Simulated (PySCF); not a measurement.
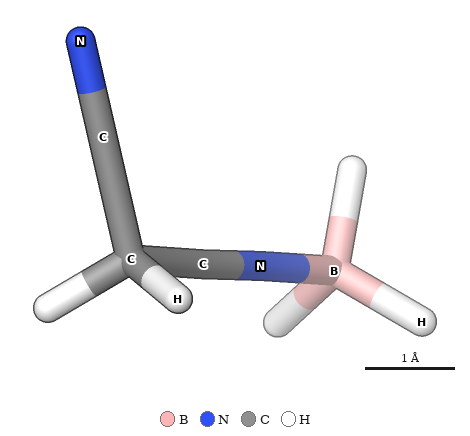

The input geometry (stick view, seen at a tilt).

Run report: C$_{3}$H$_{5}$BN$_{2}$, spin–spin coupling calculation

The run: spin–spin coupling calculation of C$_{3}$H$_{5}$BN$_{2}$. Method and program: BP86/def2-TZVPP indirect spin-spin coupling, non-relativistic, gas phase (PySCF 2.14.0).

The geometry comes from this level: GFN2-xTB.

Input
```
{"job": {"kind": "j", "xc": "BP86", "basis": "def2-TZVPP"}, "charge": 0, "multiplicity": 1}
B      2.316042    -0.022822     0.150202
N      0.871228    -0.154230     0.039542
C     -0.270711    -0.279565    -0.038212
C     -1.704369    -0.404837    -0.140890
C     -2.282530     0.854262    -0.572828
N     -2.737298     1.843255    -0.912917
H      2.580084    -0.314202     1.274886
H      2.772363    -0.778550    -0.649552
H      2.549142     1.117589    -0.101402
H     -2.126481    -0.675206     0.834678
H     -1.962046    -1.183023    -0.869549
```

The first line tells a small driver script what to run in PySCF; the rest is the geometry in Å.

Hardware: 1 CPU thread, shared host.

Launch command:
```bash
OMP_NUM_THREADS=1 python <driver script> task.json out
```

Log
```
coarse grid: 9568 points
cycle   1  E = -251.5657940197  dE =  8.064e-01  |g| = 7.325e-01  |ddm| = 2.757e+00
cycle   2  E = -250.1442062771  dE =  1.422e+00  |g| = 2.369e+00  |ddm| = 2.867e+00
cycle   3  E = -251.7023522601  dE = -1.558e+00  |g| = 2.601e-01  |ddm| = 2.208e+00
cycle   4  E = -251.7175313913  dE = -1.518e-02  |g| = 1.325e-01  |ddm| = 3.117e-01
cycle   5  E = -251.7191120804  dE = -1.581e-03  |g| = 1.157e-01  |ddm| = 1.277e-01
cycle   6  E = -251.7220072768  dE = -2.895e-03  |g| = 1.213e-02  |ddm| = 7.117e-02
cycle   7  E = -251.7220351178  dE = -2.784e-05  |g| = 5.181e-03  |ddm| = 9.602e-03
cycle   8  E = -251.7220427795  dE = -7.662e-06  |g| = 1.467e-03  |ddm| = 4.595e-03
final grid: 93680 points
cycle   9  E = -251.7066137647  dE = -7.463e-05  |g| = 5.964e-03  |ddm| = 1.288e-01
cycle  10  E = -251.7065847004  dE =  2.906e-05  |g| = 1.264e-02  |ddm| = 1.078e-02
cycle  11  E = -251.7066155159  dE = -3.082e-05  |g| = 5.313e-03  |ddm| = 9.564e-03
cycle  12  E = -251.7066216579  dE = -6.142e-06  |g| = 6.476e-04  |ddm| = 3.608e-03
cycle  13  E = -251.7066215717  dE =  8.625e-08  |g| = 6.773e-04  |ddm| = 7.027e-04
cycle  14  E = -251.7066216737  dE = -1.020e-07  |g| = 8.751e-05  |ddm| = 3.974e-04
cycle  15  E = -251.7066216755  dE = -1.893e-09  |g| = 1.589e-05  |ddm| = 7.363e-05
cycle  16  E = -251.7066216756  dE = -6.827e-11  |g| = 3.421e-06  |ddm| = 1.829e-05
```

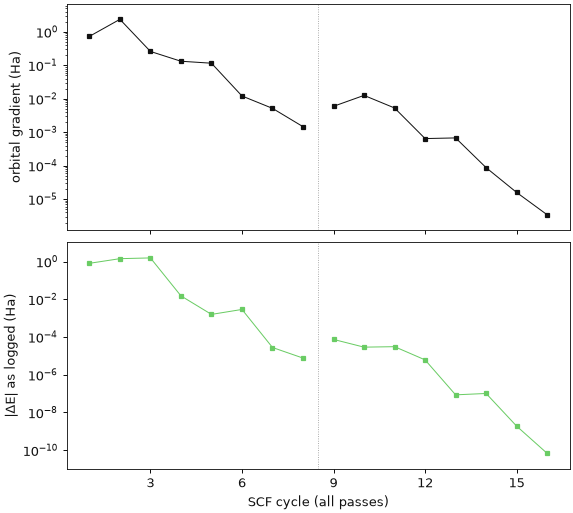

Convergence of the self-consistent field: orbital gradient and size of the energy change against the SCF cycle. The dotted line marks the change from a coarse to the final integration grid. The first 8 cycles use a coarse grid, the final grid takes over at cycle 9, and the field converges after 16 cycles in all.

```
converged SCF energy = -251.7066216756

Indirect spin-spin couplings (Hz)
  i      j    bonds     total        FC       PSO       DSO        SD
  0 B    1 N    1    -11.683   -12.757     1.175    -0.096    -0.005
  0 B    2 C    2      4.826     4.169     0.415    -0.256     0.498
  0 B    3 C    3      0.387     0.383     0.074    -0.103     0.032
  0 B    4 C    4     -0.956    -0.962     0.040    -0.045     0.010
  0 B    6 H    1     90.050    89.222    -0.194     0.736     0.285
  0 B    7 H    1     90.085    89.259    -0.195     0.736     0.286
  0 B    8 H    1     89.542    88.717    -0.196     0.738     0.282
  0 B    9 H    4     -1.235    -1.199     0.298    -0.344     0.010
  0 B   10 H    4     -1.234    -1.198     0.300    -0.345     0.010
  1 N    2 C    1    -47.861   -39.673    -2.305    -0.038    -5.844
  1 N    3 C    2     -0.292    -0.471     0.227     0.059    -0.107
  1 N    4 C    3     -0.540    -0.494    -0.029     0.017    -0.034
  1 N    6 H    2      2.164     2.148     0.122    -0.019    -0.086
  1 N    7 H    2      2.185     2.167     0.122    -0.019    -0.086
  1 N    8 H    2      1.960     1.958     0.120    -0.022    -0.096
  1 N    9 H    3     -0.915    -0.793    -0.329     0.181     0.026
  1 N   10 H    3     -0.921    -0.798    -0.333     0.182     0.027
  2 C    3 C    1     70.297    71.608    -1.563     0.252         -
  2 C    4 C    2     -4.854    -4.801    -0.126     0.074         -
  2 C    5 N    3     -0.159    -0.130    -0.036     0.025    -0.018
  2 C    6 H    3      4.538     4.420     0.545    -0.427         -
  2 C    7 H    3      4.536     4.413     0.552    -0.429         -
  2 C    8 H    3      5.728     5.590     0.574    -0.436         -
  2 C    9 H    2     -9.075    -9.019     0.005    -0.061         -
  2 C   10 H    2     -9.063    -9.006     0.006    -0.063         -
  3 C    4 C    1     54.177    55.211    -1.279     0.245         -
  3 C    5 N    2      4.597     4.388     0.269     0.072    -0.132
  3 C    6 H    4     -3.365    -3.321     0.157    -0.202         -
  3 C    7 H    4     -3.369    -3.324     0.159    -0.203         -
  3 C    8 H    4     -2.619    -2.568     0.162    -0.212         -
  3 C    9 H    1    123.595   121.946     0.845     0.804         -
  3 C   10 H    1    123.622   121.974     0.845     0.803         -
  4 C    5 N    1     -6.261    -0.119    -0.660     0.003    -5.485
  4 C    6 H    5      3.518     3.533     0.108    -0.123         -
  4 C    7 H    5      2.631     2.645     0.104    -0.118         -
  4 C    8 H    5     10.895    10.904     0.020    -0.029         -
  4 C    9 H    2     -8.730    -8.781     0.107    -0.056         -
  4 C   10 H    2     -8.769    -8.820     0.106    -0.055         -
  5 N    9 H    3     -0.339    -0.208    -0.366     0.216     0.019
  5 N   10 H    3     -0.338    -0.207    -0.366     0.216     0.019
  6 H    7 H    2    -17.430   -17.198     1.360    -1.592         -
  6 H    8 H    2    -18.659   -18.431     1.349    -1.577         -
  6 H    9 H    5     12.955    13.035     0.359    -0.438         -
  6 H   10 H    5      2.870     3.022     0.733    -0.885         -
  7 H    8 H    2    -18.598   -18.369     1.351    -1.580         -
  7 H    9 H    5      3.913     4.070     0.753    -0.911         -
  7 H   10 H    5     12.872    12.953     0.368    -0.449         -
  8 H    9 H    5      3.194     3.351     0.744    -0.901         -
  8 H   10 H    5      4.325     4.488     0.768    -0.932         -
  9 H   10 H    2    -15.850   -15.691     2.327    -2.487         -
```

Summary

```csv
quantity,value
outcome,converged
total energy,−251.706622 hartree
HOMO,−7.05 eV
LUMO,−2.42 eV
dipole moment,5.50 D
wall time,54 s
peak memory,0.68 GiB
```

Settings chosen away from the usual ones: BP86/def2-TZVPP.

Hardware used: one thread of Arm Neoverse N1. The machine was shared with other jobs.
